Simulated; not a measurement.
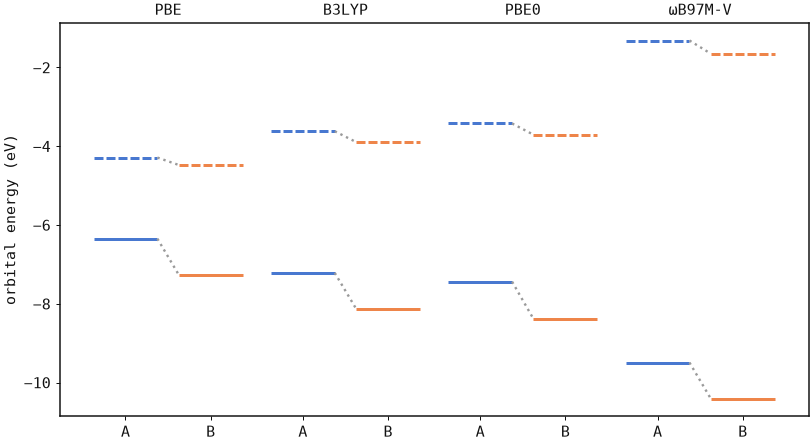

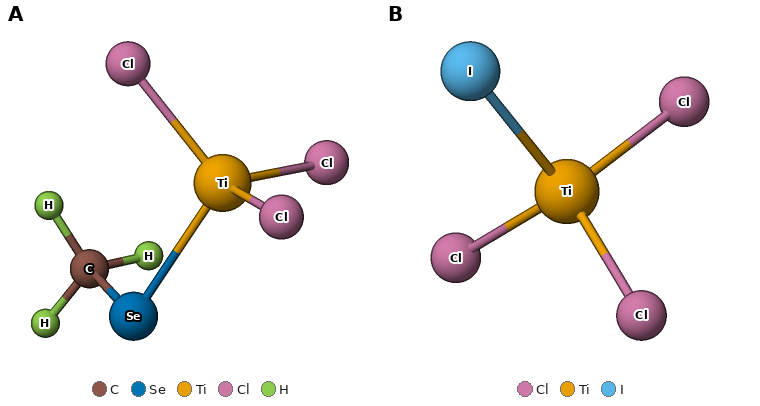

One change: A, CH₃Cl₃SeTi (SMILES C[Se][Ti]([Cl])([Cl])[Cl]), becomes B, TiICl₃ (SMILES [Cl][Ti]([Cl])([Cl])[I]). CH₃Se (bound through Se) on Ti is replaced by I. HOMO (solid) and LUMO (dashed) computed in def2-TZVPP at PBE0-D4/def2-TZVP geometries, both minima by their frequencies, gas phase.

### What does the change do to HOMO and LUMO?

PBE: the HOMO falls by 0.91 eV, the LUMO falls by 0.19 eV, and the separation goes from 2.06 to 2.79 eV. B3LYP: the HOMO falls by 0.91 eV, the LUMO falls by 0.27 eV, and the separation goes from 3.60 to 4.23 eV. PBE0: the HOMO falls by 0.94 eV, the LUMO falls by 0.28 eV, and the separation goes from 4.02 to 4.68 eV. ωB97M-V: the HOMO falls by 0.92 eV, the LUMO falls by 0.33 eV, and the separation goes from 8.18 to 8.76 eV.

### Do the functionals agree on the effect?

They agree on the direction for both levels; the HOMO shift lies between −0.94 and −0.91 eV and the LUMO shift between −0.33 and −0.19 eV, while the separations themselves differ by up to 6.1 eV between functionals.

Caveats: core potentials past krypton; spin-orbit coupling is left out, and with I it can shift these values.
